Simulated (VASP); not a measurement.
# How biaxial strain in the (001) plane changes Si

Strain engineering needs slopes: what does biaxial strain in the (001) plane do to the lattice and the band edges of Si?

Main program and level: VASP 6.6.1; PBE; plane waves and PAW (Si), in the first sound run; inputs show where later runs differ.

**1. The structure**

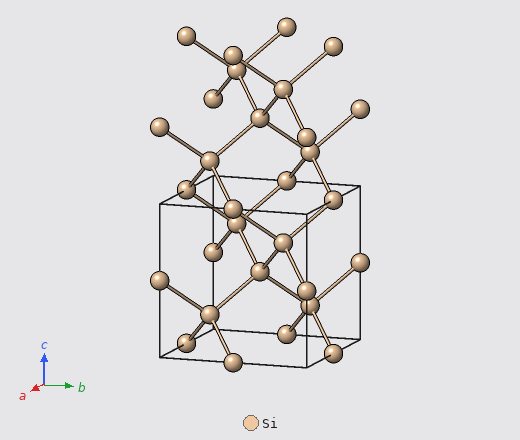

The starting structure, seen slightly off an axis (silicon light orange). 1×1×2 cells are drawn. This picture shows the conventional cell, with its axes. Some periodic images of atoms are drawn too.

As a file:

```xyz
2
Lattice="0.0000 2.7155 2.7155 2.7155 0.0000 2.7155 2.7155 2.7155 0.0000" Properties=species:S:1:pos:R:3 pbc="T T T"
Si    0.0000    0.0000    0.0000
Si    1.3578    1.3578    1.3578
```

**2. Relax the crystal, PBE**

The series starts from the cell that this level prefers, so that zero strain is near zero stress.

This step took 2 runs in a row; the last is shown.

Level: PBE; plane waves and PAW (Si).

File INCAR:

```
SYSTEM = Si
PREC = Accurate
ENCUT = 450
EDIFF = 1E-07
NELM = 120
ISMEAR = 0
SIGMA = 0.02
LREAL = .FALSE.
ALGO = Normal
GGA = PE
NBANDS = 10
LORBIT = 11
LWAVE = .FALSE.
LCHARG = .FALSE.
KPAR = 8
IBRION = 2
NSW = 40
ISIF = 3
EDIFFG = -0.005
POTIM = 0.4
```

File POSCAR:

```
Si
1.0
    0.0000000000      2.7342232666      2.7342232666
    2.7342232666      0.0000000000      2.7342232666
    2.7342232666      2.7342232666      0.0000000000
Si
2
Direct
    0.0000000000      0.0000000000      0.0000000000
    0.2500000000      0.2500000000      0.2500000000
```

File KPOINTS:

```
Automatic mesh
0
Gamma
10 10 10
0 0 0
```

Potentials, in the order of the species: Si (PBE family, release 64).

The run is started by

```console
$ mpirun -np 8 vasp_std
```

The program printed:

```text
[banner, memory and clock lines left out]
running    8 mpi-ranks, on    1 nodes
[...]
|                                                                             |
|           W    W    AA    RRRRR   N    N  II  N    N   GGGG   !!!           |
|           W    W   A  A   R    R  NN   N  II  NN   N  G    G  !!!           |
|           W    W  A    A  R    R  N N  N  II  N N  N  G       !!!           |
|           W WW W  AAAAAA  RRRRR   N  N N  II  N  N N  G  GGG   !            |
|           WW  WW  A    A  R   R   N   NN  II  N   NN  G    G                |
|           W    W  A    A  R    R  N    N  II  N    N   GGGG   !!!           |
|                                                                             |
|     For optimal performance we recommend to set                             |
|       NCORE = 2 up to number-of-cores-per-socket                            |
|     NCORE specifies how many cores store one orbital (NPAR=cpu/NCORE).      |
|     This setting can greatly improve the performance of VASP for DFT.       |
[...]
|     Unfortunately you need to use the default for GW and RPA                |
|     calculations (for HF NCORE is supported but not extensively tested      |
|     yet).                                                                   |
|                                                                             |

 LDA part: xc-table for (Slater+PW92), standard interpolation
 POSCAR, INCAR and KPOINTS ok, starting setup
[...]
entering main loop
       N       E                     dE             d eps       ncg     rms          rms(c)
DAV:   1     0.508140250601E+01    0.50814E+01   -0.30203E+03   940   0.547E+02
DAV:   2    -0.105739073353E+02   -0.15655E+02   -0.14648E+02  1272   0.783E+01
DAV:   3    -0.110141970827E+02   -0.44029E+00   -0.43949E+00  1232   0.119E+01
DAV:   4    -0.110174959230E+02   -0.32988E-02   -0.32984E-02  1174   0.115E+00
[...]
DAV:  11    -0.108492326525E+02   -0.50906E-06   -0.15139E-06  1196   0.702E-03    0.282E-03
DAV:  12    -0.108492328974E+02   -0.24495E-06   -0.44986E-07  1014   0.438E-03    0.856E-04
DAV:  13    -0.108492329061E+02   -0.86528E-08   -0.26680E-09   558   0.376E-04
   1 F= -.10849233E+02 E0= -.10849233E+02  d E =-.108492E+02
[...]
reached required accuracy - stopping structural energy minimisation
```

Run time: 4.4 s. Hardware: 8 MPI ranks of Intel Xeon Platinum 8488C (Sapphire Rapids), shared host; peak memory 1.2 GiB.

Lines that name or quote the potential files are left out of all logs, and their timing lines are given in words.

Parts of OUTCAR (step 2):

```text
  Total        0.0015831      0.0015831      0.0015831     -0.0000000      0.0000000      0.0000000
  in kB        0.0620422      0.0620422      0.0620422     -0.0000000      0.0000000      0.0000000
  external PRESSURE =       0.0620422 kB  Pullay stress =       0.0000000 kB

 POSITION                                       TOTAL-FORCE (eV/Angst)
 -----------------------------------------------------------------------------------
      0.00000      0.00000      0.00000        -0.000000     -0.000000     -0.000000
      1.36711      1.36711      1.36711         0.000000      0.000000      0.000000
 -----------------------------------------------------------------------------------
    total drift:                                0.000000      0.000000     -0.000000

  FREE ENERGIE OF THE ION-ELECTRON SYSTEM (eV)
  ---------------------------------------------------
  free  energy   TOTEN  =       -10.8492329061 eV

  energy  without entropy=      -10.8492329061  energy(sigma->0) =      -10.84923291

 reached required accuracy - stopping structural energy minimisation

[... 3 further parts left out ...]
[key lines of the parts left out:]
E-fermi :   5.7408
```

Read from the output:

| Property | Result |
| --- | --- |
| energy(sigma→0) of the program | -10.8492 eV |
| stress, compression positive | xx, yy, zz 0.01, 0.01, 0.01 GPa |
| volume | 40.882 Å³ |
| ionic steps | 1 |

**3. Strain along the normal, PBE**

One member in full: the plane is strained by 1.5 %, and the strain along the normal is moved by secant steps until the normal stress is under 0.012 GPa or five steps are spent; the atoms relax at each step.

This step took 2 runs, each at a new trial strain with the atoms of the one before; the last is shown.

Level: PBE; plane waves and PAW (Si).

INCAR: that of step 2 with these lines changed.

```diff
@@ -14,7 +14,7 @@
 LCHARG = .FALSE.
-KPAR = 8
-IBRION = 2
-NSW = 40
-ISIF = 3
-EDIFFG = -0.005
-POTIM = 0.4
+KPAR = 2
+IBRION = 1
+NSW = 25
+ISIF = 2
+EDIFFG = -0.004
+POTIM = 0.3
```

File POSCAR:

```
Si
1.0
    0.0000000000      2.7752366160      2.7037978240
    2.7752366160      0.0000000000      2.7037978240
    2.7752366160      2.7752366160      0.0000000000
Si
2
Direct
    0.0000000000      0.0000000000      0.0000000000
    0.2500000000      0.2500000000      0.2500000000
```

KPOINTS is that of step 2.

The run is started by

```console
$ mpirun -np 2 vasp_std
```

The program printed:

```text
[banner, memory and clock lines left out]
running    2 mpi-ranks, on    1 nodes
[...]
LDA part: xc-table for (Slater+PW92), standard interpolation
 POSCAR, INCAR and KPOINTS ok, starting setup
[...]
entering main loop
       N       E                     dE             d eps       ncg     rms          rms(c)
DAV:   1     0.528204765464E+01    0.52820E+01   -0.29629E+03  2040   0.548E+02
DAV:   2    -0.105171163708E+02   -0.15799E+02   -0.15134E+02  2948   0.793E+01
DAV:   3    -0.109943128321E+02   -0.47720E+00   -0.47607E+00  2610   0.122E+01
DAV:   4    -0.109979161968E+02   -0.36034E-02   -0.36030E-02  2538   0.130E+00
[...]
DAV:  11    -0.108399273690E+02   -0.64593E-06   -0.15452E-06  2556   0.706E-03    0.262E-03
DAV:  12    -0.108399276061E+02   -0.23713E-06   -0.43366E-07  2218   0.429E-03    0.770E-04
DAV:  13    -0.108399276154E+02   -0.92950E-08   -0.24972E-09  1220   0.367E-04
   1 F= -.10839928E+02 E0= -.10839928E+02  d E =-.108399E+02
 BRION: g(F)=  0.439E-50 g(S)=  0.000E+00
 reached required accuracy - stopping structural energy minimisation
```

The job ended after 17 s (2 MPI ranks; peak memory 0.3 GiB).

Parts of OUTCAR (step 3):

```text
  Total       -0.6241290     -0.6241290      0.0007512      0.0000000      0.0000000     -0.0000000
  in kB      -24.0093682    -24.0093682      0.0288987      0.0000000      0.0000000     -0.0000000
  external PRESSURE =     -15.9966126 kB  Pullay stress =       0.0000000 kB

 POSITION                                       TOTAL-FORCE (eV/Angst)
 -----------------------------------------------------------------------------------
      0.00000      0.00000      0.00000         0.000000      0.000000      0.000000
      1.38762      1.38762      1.35190        -0.000000     -0.000000     -0.000000
 -----------------------------------------------------------------------------------
    total drift:                                0.000000      0.000000     -0.000000

  FREE ENERGIE OF THE ION-ELECTRON SYSTEM (eV)
  ---------------------------------------------------
  free  energy   TOTEN  =       -10.8399276154 eV

  energy  without entropy=      -10.8399276154  energy(sigma->0) =      -10.83992762

[... 1 part as in an earlier step ...]

[... 3 further parts left out ...]
[key lines of the parts left out:]
E-fermi :   5.6310
```

Numbers from this step:

```
energy(sigma→0) of the program : -10.8399 eV
stress, compression positive   : xx, yy, zz -2.40, -2.40, 0.00 GPa
ionic steps                    : 1
```

**4. Band edges, TB-mBJ with spin-orbit coupling**

Short lines in KPOINTS_OPT sample the zone centre along and across the axis, for masses, and the other valleys.

Level: TB-mBJ, spin-orbit coupling; plane waves and PAW (Si).

File INCAR:

```
SYSTEM = Si
PREC = Accurate
ENCUT = 450
EDIFF = 1E-06
NELM = 150
ISMEAR = 0
SIGMA = 0.02
LREAL = .FALSE.
ALGO = Normal
METAGGA = MBJ
LASPH = .TRUE.
LNONCOLLINEAR = .TRUE.
MAGMOM = 0 0 0 0 0 0
NBANDS = 18
GGA_COMPAT = .FALSE.
LSORBIT = .TRUE.
LWAVE = .FALSE.
LCHARG = .FALSE.
KPAR = 2
```

POSCAR is that of step 3.

File KPOINTS:

```
Automatic mesh
0
Gamma
8 8 8
0 0 0
```

File KPOINTS_OPT:

```
Line mode
6
Line-mode
Reciprocal
  0.00000000   0.00000000   0.00000000
  0.02151614   0.02151614   0.00000000

  0.00000000   0.00000000   0.00000000
 -0.00000000  -0.02208463  -0.02208463

  0.31000000   0.31000000   0.00000000
  0.50000000   0.50000000   0.00000000

  0.00000000   0.31000000   0.31000000
  0.00000000   0.50000000   0.50000000

  0.45000000   0.45000000   0.45000000
  0.50000000   0.50000000   0.50000000

  0.45000000   0.00000000   0.00000000
  0.50000000   0.00000000   0.00000000

  0.42500000   0.42500000   0.00000000
  0.42500000   0.44708463   0.02208463

  0.50000000   0.50000000   0.50000000
  0.48438381   0.51561619   0.50000000
```

The run is started by

```console
$ mpirun -np 2 vasp_ncl
```

The program printed:

```text
[banner, memory and clock lines left out]
running    2 mpi-ranks, on    1 nodes
[...]
|                                                                             |
|               ----> ADVICE to this user running VASP <----                  |
|                                                                             |
|     You enforced a specific xc type in the INCAR file but a different       |
|     [... a line on the potential file left out ...]
|     I HOPE YOU KNOW WHAT YOU ARE DOING!                                     |
|                                                                             |

 LDA part: xc-table for (None), standard interpolation
 POSCAR, INCAR and KPOINTS ok, starting setup
[...]
entering main loop
       N       E                     dE             d eps       ncg     rms          rms(c)
DAV:   1     0.660973647447E+02    0.66097E+02   -0.26366E+03  2124   0.630E+02
DAV:   2     0.469662182136E+02   -0.19131E+02   -0.17436E+02  2850   0.103E+02
DAV:   3     0.461567380385E+02   -0.80948E+00   -0.80124E+00  2656   0.182E+01
DAV:   4     0.461510027345E+02   -0.57353E-02   -0.57317E-02  2674   0.198E+00
[...]
DAV:  30     0.485809006088E+02    0.56095E-05   -0.25518E-11  1146   0.440E-05    0.216E-05
DAV:  31     0.485808966056E+02   -0.40032E-05   -0.81738E-12  1144   0.244E-05    0.212E-06
DAV:  32     0.485808972620E+02    0.65639E-06   -0.29006E-12  1146   0.121E-05
   1 F= 0.48580897E+02 E0= 0.48580897E+02  d E =-.117415E-24  mag=     0.0000    -0.0000    -0.0000
 Start KPOINTS_OPT (optional k-point list driver)
k-point batch [1-48\48]
       N       E                     dE             ncg
DAV:   1     0.137796011842E+04   -0.68390E+04     1728
DAV:   2     0.322391429122E+03   -0.10556E+04     2290
DAV:   3     0.278301291146E+03   -0.44090E+02     2256
DAV:   4     0.277921884395E+03   -0.37941E+00     2166
DAV:   5     0.277918119097E+03   -0.37653E-02     2230
DAV:   6     0.277918059722E+03   -0.59375E-04     2218
DAV:   7     0.277918058555E+03   -0.11675E-05     1848
DAV:   8     0.277918058510E+03   -0.44077E-07     1474
```

The job ended after 3.6 min (2 MPI ranks; peak memory 0.59 GiB).

OUTCAR, selected parts (step 4):

```text
  LATTYP: Found a body centered tetragonal cell.
 ALAT       =     3.9247772611
 C/A-ratio  =     1.3778095643

 Subroutine GETGRP returns: Found 16 space group operations
 (whereof  8 operations were pure point group operations)

The static configuration has the point symmetry D_2d.
 The point group associated with its full space group is D_4h.

 Found     59 irreducible k-points:

   k-points           NKPTS =     59   k-points in BZ     NKDIM =     59   number of bands    NBANDS=     18

   dimension x,y,z NGX =    28 NGY =   28 NGZ =   28
   dimension x,y,z NGXF=    56 NGYF=   56 NGZF=   56

   ENCUT  =  450.0 eV  33.07 Ry    5.75 a.u.   6.70  6.70  6.79*2*pi/ulx,y,z

   NELECT =       8.0000    total number of electrons

 E-fermi :   5.2244

 k-point     1 :       0.0000    0.0000    0.0000
  band No.  band energies     occupation
    ...
      4       4.8741      1.00000
      5       4.9063      1.00000
      6       4.9063      1.00000
      7       5.0878      1.00000
      8       5.0878      1.00000
      9       8.0685      0.00000
     10       8.0685      0.00000
     11       8.1632      0.00000
     12       8.1632      0.00000
     13       8.1828      0.00000
    ...

 k-point     2 :       0.1250   -0.0000    0.0000
  band No.  band energies     occupation
    ...
      4       3.5103      1.00000
      5       4.6340      1.00000
      6       4.6340      1.00000
      7       4.7905      1.00000
      8       4.7905      1.00000
      9       7.9950      0.00000
     10       7.9950      0.00000
     11       8.5057      0.00000
     12       8.5057      0.00000
     13       8.5557      0.00000
    ...

  Total       22.0893639     22.0893639     23.0894911      0.0000000      0.0000000      0.0000000
  in kB      849.7468215    849.7468215    888.2203089      0.0000000      0.0000000      0.0000000
  external PRESSURE =     862.5713173 kB  Pullay stress =       0.0000000 kB

 POSITION                                       TOTAL-FORCE (eV/Angst)
 -----------------------------------------------------------------------------------
      0.00000      0.00000      0.00000        -0.000000     -0.000000     -0.000000
      1.38762      1.38762      1.35190         0.000000      0.000000      0.000000
 -----------------------------------------------------------------------------------
    total drift:                                0.000000     -0.000000     -0.000000

  FREE ENERGIE OF THE ION-ELECTRON SYSTEM (eV)
  ---------------------------------------------------
  free  energy   TOTEN  =        48.5808972620 eV

  energy  without entropy=       48.5808972620  energy(sigma->0) =       48.58089726

 Spin-Orbit-Coupling matrix elements
 Ion:    1  E_soc:     -0.0003251
 Ion:    2  E_soc:     -0.0003251

[... 1 part as in an earlier step ...]

[... 7 further parts left out ...]
```

**5. Band edges, r2SCAN with spin-orbit coupling**

Short lines in KPOINTS_OPT sample the zone centre along and across the axis, for masses, and the other valleys.

Level: r2SCAN, spin-orbit coupling; plane waves and PAW (Si).

INCAR: that of step 4 with these lines changed.

```diff
@@ -4,3 +4,3 @@
 EDIFF = 1E-06
-NELM = 150
+NELM = 100
 ISMEAR = 0
@@ -9,3 +9,3 @@
 ALGO = Normal
-METAGGA = MBJ
+METAGGA = R2SCAN
 LASPH = .TRUE.
```

POSCAR is that of step 4.

KPOINTS is that of step 4.

KPOINTS_OPT is that of step 4.

The run is started by

```console
$ mpirun -np 2 vasp_ncl
```

The program printed:

```text
[banner, memory and clock lines left out]
running    2 mpi-ranks, on    1 nodes
[...]
[... a notice as in an earlier step ...]

 LDA part: xc-table for (None), standard interpolation
 POSCAR, INCAR and KPOINTS ok, starting setup
[...]
entering main loop
       N       E                     dE             d eps       ncg     rms          rms(c)
DAV:   1     0.202259344189E+01    0.20226E+01   -0.27212E+03  2124   0.647E+02
DAV:   2    -0.178433182507E+02   -0.19866E+02   -0.18119E+02  2846   0.107E+02
DAV:   3    -0.186890454912E+02   -0.84573E+00   -0.83606E+00  2734   0.189E+01
DAV:   4    -0.186979601171E+02   -0.89146E-02   -0.89081E-02  2682   0.250E+00
[...]
DAV:  11    -0.175279874587E+02   -0.10790E-04   -0.24396E-06  2404   0.149E-02    0.125E-02
DAV:  12    -0.175279889160E+02   -0.14573E-05   -0.65172E-07  1842   0.696E-03    0.192E-03
DAV:  13    -0.175279888318E+02    0.84236E-07   -0.56627E-08  1326   0.180E-03
   1 F= -.17527989E+02 E0= -.17527989E+02  d E =-.995012E-26  mag=    -0.0000    -0.0000     0.0000
 Start KPOINTS_OPT (optional k-point list driver)
k-point batch [1-48\48]
       N       E                     dE             ncg
DAV:   1     0.140166976944E+04   -0.68153E+04     1728
DAV:   2     0.347943171097E+03   -0.10537E+04     2272
DAV:   3     0.304357524478E+03   -0.43586E+02     2260
DAV:   4     0.303865317069E+03   -0.49221E+00     2210
DAV:   5     0.303857426134E+03   -0.78909E-02     2222
DAV:   6     0.303857246773E+03   -0.17936E-03     2242
DAV:   7     0.303857241653E+03   -0.51201E-05     1854
DAV:   8     0.303857241386E+03   -0.26685E-06     1560
```

Elapsed: 5.7 min, on 2 MPI ranks; peak memory 0.58 GiB; 11 min of CPU time.

Parts of OUTCAR (step 5):

```text
  Total       -1.0431255     -1.0431255     -0.3518794      0.0000000      0.0000000     -0.0000000
  in kB      -40.1275729    -40.1275729    -13.5363076      0.0000000      0.0000000     -0.0000000
  external PRESSURE =     -31.2638178 kB  Pullay stress =       0.0000000 kB

  FREE ENERGIE OF THE ION-ELECTRON SYSTEM (eV)
  ---------------------------------------------------
  free  energy   TOTEN  =       -17.5279888318 eV

  energy  without entropy=      -17.5279888318  energy(sigma->0) =      -17.52798883

[... 3 parts as in an earlier step ...]

[... 1 further part left out ...]
[key lines of the parts left out:]
E-fermi :   5.6135
```

Read from the output:

| Property | Result |
| --- | --- |
| energy(sigma→0) of the program | -17.5280 eV |
| stress, compression positive | xx, yy, zz -4.01, -4.01, -1.35 GPa |

The run ends at a pressure of -3.13 GPa.

[end of part 1 of 2]

[Lines on the potential files, build, host, timing and source positions are cut from VASP's logs without a mark.]

[Logs are printed without paths, hosts, clocks, repeated set-up lines and the standing remarks that a program may print on its own settings, such as how far it seeks lower states.]

[Hosts, paths, dates, database ids (printed as entryN), source tags and the programs' standing remarks are cut or masked in the printed files.]

[In band tables of VASP the shares of atoms and orbitals are scaled to a sum of 1 inside the atoms' spheres.]
